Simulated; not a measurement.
**C₈HClCo₂O₆ (Co2(CO)6(mu-HCCCl)) (charge +1, doublet): density, localisation and related maps**

Input file:

```
crystal:
  periodic: [false, false, false]
  atoms:
    - {symbol: Co, position_ang: [0.548193, 0.958766, -0.399178]}
    - {symbol: C, position_ang: [1.608697, 2.207550, 0.410454]}
    - {symbol: O, position_ang: [2.271381, 2.986781, 0.927377]}
    - {symbol: C, position_ang: [-1.015086, 1.877541, -0.382546]}
    - {symbol: O, position_ang: [-1.980763, 2.497999, -0.418182]}
    - {symbol: C, position_ang: [1.163540, 1.237719, -2.098425]}
    - {symbol: O, position_ang: [1.538940, 1.400222, -3.168961]}
    - {symbol: Co, position_ang: [-0.646814, -0.937978, 0.359127]}
    - {symbol: C, position_ang: [-0.718643, -2.670855, 0.831340]}
    - {symbol: O, position_ang: [-0.748899, -3.775864, 1.135328]}
    - {symbol: C, position_ang: [-1.727076, -0.292474, 1.668689]}
    - {symbol: O, position_ang: [-2.388065, 0.112845, 2.513800]}
    - {symbol: C, position_ang: [-1.756966, -1.017392, -1.091332]}
    - {symbol: O, position_ang: [-2.423774, -1.068302, -2.023209]}
    - {symbol: C, position_ang: [1.234727, -0.891600, -0.395903]}
    - {symbol: H, position_ang: [1.838462, -1.465793, -1.109022]}
    - {symbol: C, position_ang: [1.149252, -0.599033, 0.913115]}
    - {symbol: Cl, position_ang: [2.052901, -0.560132, 2.327547]}
basis:
  gaussian: {orbitals: def2-TZVP, fitting: {mean_field: def2-universal-jkfit}, initial_orbitals: start.molden}
total_charge: 1
magnetization: {spin_polarized: true, initial_magnetization: 1}
hamiltonian: {xc: pbe0, dispersion: d4}
scf: {omitted_lower_state_checks: [starts]}
output: {orbitals: {seedname: orbitals}}
```

Run with:

```sh
dft run in.yaml --threads 2 --pin off --events-out ev --progress --plain --max-ram 22528MiB --backend cuda --devices 0, --max-vram 18GiB
```

Geometry: PBE-D4/def2-SVP; ⟨S²⟩ = 1.09, above the pure value of 0.75.

Computed with UKS PBE0-D4/def2-TZVP.

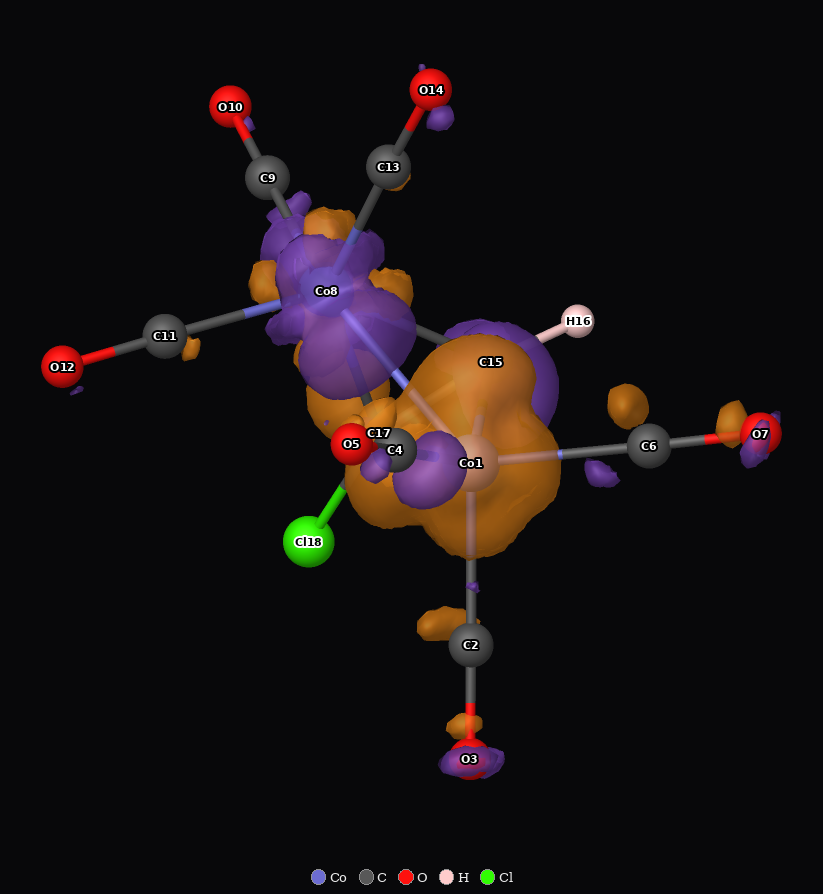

Figure 1. Isosurfaces of the spin density (α minus β) at +0.03 (orange) and −0.03 e/Å³ (purple), seen at an oblique angle.

### Where is the unpaired spin?

The unpaired spin (1 electron) lies mostly on Co1 (about 1.2), in electrons by Hirshfeld's partition, with opposite, polarisation-induced spin on Co8 and C15.

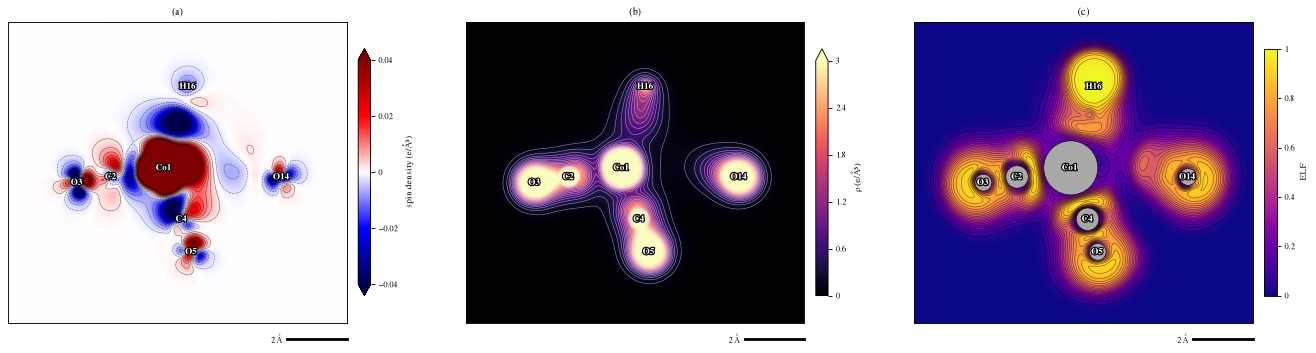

Figure 2. (a) spin density (α minus β); (b) total electron density; (c) ELF on the plane of atoms C2, Co1 and C4. Grey discs cover the atomic cores in the ELF map.

### Read the bonding off the picture.

The section cuts through Co, C, O and H sites.
C–O (1.15 Å): the density is about 4 e/Å³ at the midpoint; the ELF peaks at about 0.85 between the atoms: a multiple bond.
C–Co (1.83 Å): ρ is about 0.91 e/Å³ halfway; the ELF peaks at about 0.90 in the valence shell of C, 0.6 Å from its nucleus, and is about 0.25 at the midpoint.
The ELF also peaks beside O5, O3 and O14, away from the bonds: non-bonding electrons, paired or unpaired.

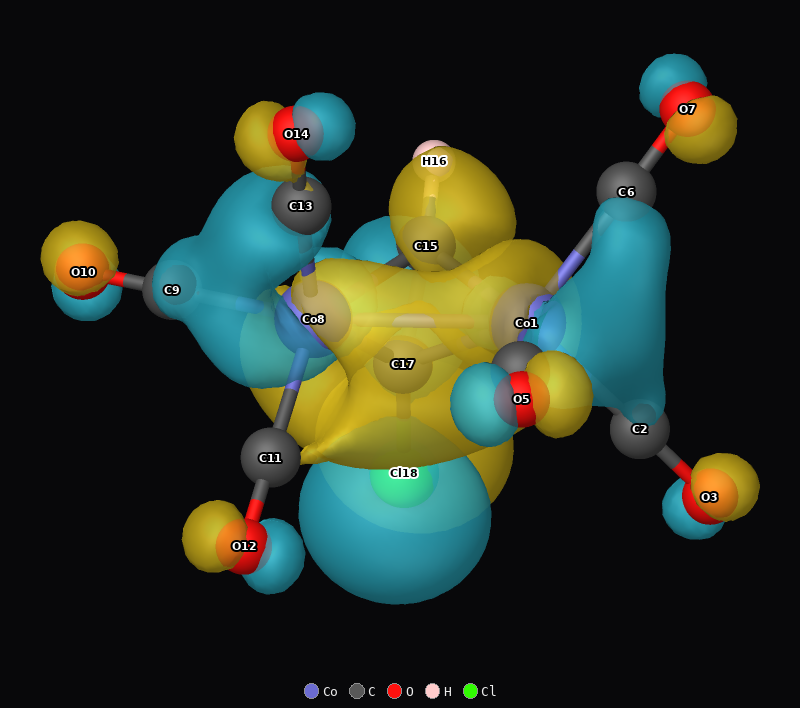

Figure 3. The HOMO−1 (β) at ±0.08 Å⁻³ᐟ² (yellow and cyan are the two phases), seen from one side.

### What is the character of this orbital?

Its weight (Hirshfeld) is mainly on Cl18 (about 30 %), Co8 (about 15 %), C17 (about 15 %), Co1 (about 10 %) and C15 (about 5 %). Its energy is −12.33 eV.

The PBE0-D4/def2-TZVP single point behind this (18 atoms in its input) needed 6 s (wall time) on one NVIDIA H100 GPU, with 2 threads of AMD EPYC 7R13. The host and GPU were shared, and the program was a development build.
